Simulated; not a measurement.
# Calculations on Si2H7Cl

### Relaxation

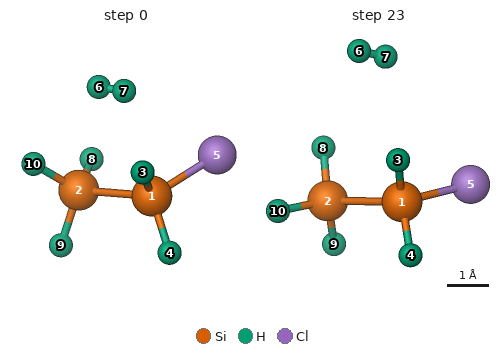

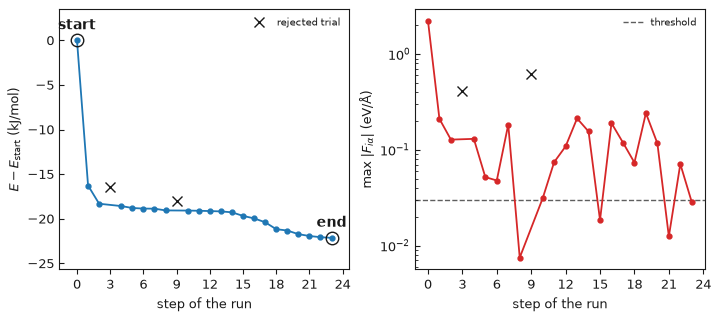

First and last geometry of a relaxation of Si₂H₇Cl, with the history of the run. The picture is a ball-and-stick view, seen at a tilt.

The run was meant to prepare an end point of a later path (reaction) calculation, from a guessed geometry; whether the relaxed structure still is that end point isn't judged here.

Level of theory: RKS PBE0/def2-SVPD.

Input
```yaml
crystal:
  periodic: [false, false, false]
  atoms:
    - { symbol: Si, position_ang: [-0.784115, 0.841923, 0.476586] }
    - { symbol: Si, position_ang: [0.020142, -1.250545, 0.189771] }
    - { symbol: H, position_ang: [-1.304039, 1.430684, -0.792148] }
    - { symbol: H, position_ang: [-1.871427, 0.873607, 1.49561] }
    - { symbol: Cl, position_ang: [0.704588, 2.140983, 1.172699] }
    - { symbol: H, position_ang: [1.431236, 0.261839, -1.584028] }
    - { symbol: H, position_ang: [1.23451, 0.896042, -1.354477] }
    - { symbol: H, position_ang: [1.455346, -1.308228, 0.587304] }
    - { symbol: H, position_ang: [-0.758513, -2.204115, 1.040493] }
    - { symbol: H, position_ang: [-0.127628, -1.682191, -1.231808] }
basis:
  gaussian: { orbitals: def2-SVPD }
hamiltonian:
  xc: pbe0
relax:
  f_tol: 0.03
  max_steps: 50
output:
  orbitals: {}
```

Command:
```bash
dft run input.yaml --threads 4 --pin off --max-ram 5120MiB --backend cpu --events-out ev --progress --plain --runs-dir out
```

Q: Did the run converge, and what did it change?

A: It converged. The atom that moves furthest after the best rigid fit is H10 (1.19 Å). Largest moves by element: H 1.19 Å, Cl 0.77 Å, Si 0.28 Å. Near-neighbour distances that change, for instance: Si1–Si2 2.260 → 2.347 Å, H6–H7 0.703 → 0.760 Å. Bond angles that change, for instance: Si2–Si1–Cl5 111.3° → 108.1°. Among other motions, groups turn about Si1–Si2 by about 60°. Over 21 accepted moves (23 points after the start) the energy falls by 22.1 kJ/mol. Largest force component: 2.2 eV/Å at the start, 0.028 eV/Å at the end. The line search rejected the trial steps at points 3, 9 of the run, counted from 0. The forces were under the threshold at step 8 (counted from 0), but the run went on from there.

Limits of the set-up: the start holds two separate molecules, 2.5 Å apart at their closest, whose relative position is a soft coordinate and is computed without a dispersion correction.

### Relaxation

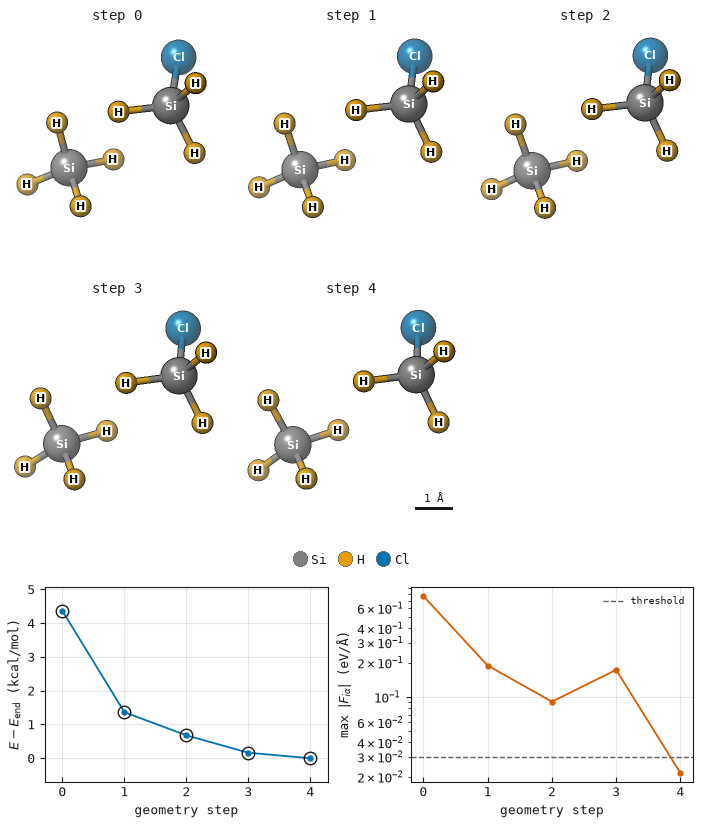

Frames of a relaxation of Si2H7Cl, marked on the history of the run. Style: ball-and-stick. Shown from a free direction.

The run was meant to prepare an end point of a later path (reaction) calculation, from a guessed geometry; whether the relaxed structure still is that end point isn't judged here.

Theory: RKS PBE0/def2-SVPD. Set-up: no spin polarisation; force threshold 0.03 eV/Å; at most 50 steps.

Question: What happens along the run?

Answer: Over 4 geometry steps the energy falls by 4.37 kcal/mol. Largest force component: 0.77 eV/Å at the start, 0.022 eV/Å at the end. An H atom moves most after the best rigid fit: 0.69 Å. Largest moves by element: H 0.69 Å, Si 0.35 Å, Cl 0.20 Å. Near-neighbour distances that change, for instance: H–Si 1.449 → 1.493 Å, Cl–Si 2.088 → 2.083 Å. Bond angles that change, for instance: H–Si–H 111.5° → 109.3°. Cost: 17 s on 4 threads of Arm Neoverse N1 (shared host), peak memory 0.32 GiB. From step 0 to 1: an H atom moves most (0.19 Å), energy −3.00 kcal/mol. From step 1 to 2: an H atom moves most (0.10 Å), energy −0.68 kcal/mol. From step 2 to 3: an H atom moves most (0.20 Å), energy −0.52 kcal/mol. From step 3 to 4: an H atom moves most (0.20 Å), energy −0.16 kcal/mol.

### Path

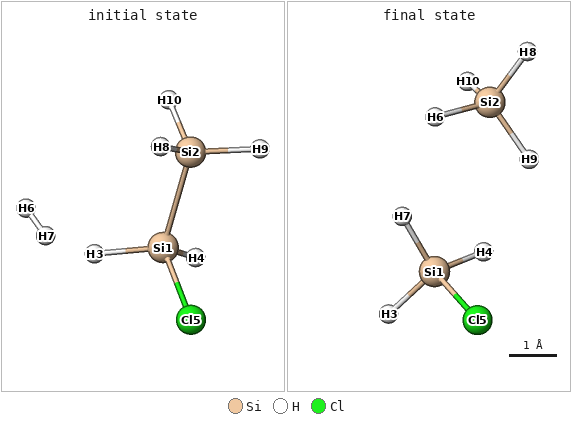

The two relaxed end points of a path for Si2H7Cl, made up at the start of Si2H5Cl and H2. A ball-and-stick model, seen at a tilt.

Method: RKS PBE0/def2-SVPD.

Settings: 9 movable images; climbing image; force threshold 0.05 eV/Å; iteration limit 60.

Start:
```xyz
10

Si   -0.9297    0.7913    0.5050
Si   -0.1432   -1.4150    0.3538
H    -0.9208    1.4901   -0.8117
H    -2.2991    0.8659    1.0916
Cl    0.3477    1.8525    1.7806
H     1.8438    0.8582   -2.2590
H     2.0560    1.2167   -1.6235
H     1.2648   -1.4269   -0.1434
H    -0.2063   -2.0552    1.7021
H    -1.0132   -2.1777   -0.5957
```

End:
```xyz
10

Si   -0.9966    1.8384    0.2026
Si    0.9084   -1.8688   -0.3049
H    -1.5803    3.1146   -0.2860
H    -2.0550    0.9322    0.7235
Cl    0.3097    2.2789    1.7645
H     1.9000   -0.9968   -1.0009
H    -0.2164    1.1766   -0.8760
H     1.5182   -3.2080   -0.0586
H     0.5190   -1.2462    0.9944
H    -0.3070   -2.0209   -1.1586
```

Q: What barrier does the band find between them, and by what path?

A: The energy climbs by 2.91 eV to image 6 and then falls by 3.12 eV, so the end point sits at −0.21 eV. Breaking: H6–H7 (0.76 → 1.06 at the top → 3.04 Å), Si1–Si2 (2.35 → 2.70 at the top → 4.20 Å). Forming: Si1–H7 (3.69 → 1.96 at the top → 1.49 Å), Si2–H6 (3.99 → 1.74 at the top → 1.49 Å). The band converged in 26 iterations, with a climbing image at the top.

Energies of the converged images:

| image | path (Å) | E (eV) |
| --- | --- | --- |
| 0 | 0.00 | 0.000 |
| 1 | 0.72 | 0.004 |
| 2 | 1.45 | 0.004 |
| 3 | 2.17 | 0.039 |
| 4 | 2.89 | 0.314 |
| 5 | 3.62 | 1.257 |
| 6 | 4.34 | 2.910 |
| 7 | 5.07 | 0.997 |
| 8 | 5.79 | 0.047 |
| 9 | 6.52 | -0.177 |
| 10 | 7.25 | -0.205 |

The geometry at the top of the path:

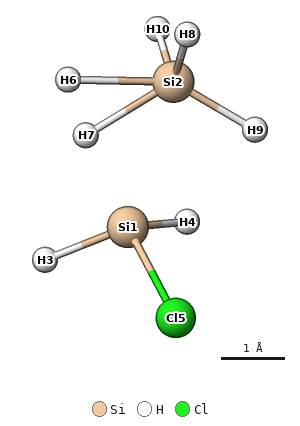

Limits of the set-up: the start holds two separate molecules, 3.1 Å apart at their closest, whose relative position is a soft coordinate and is computed without a dispersion correction.
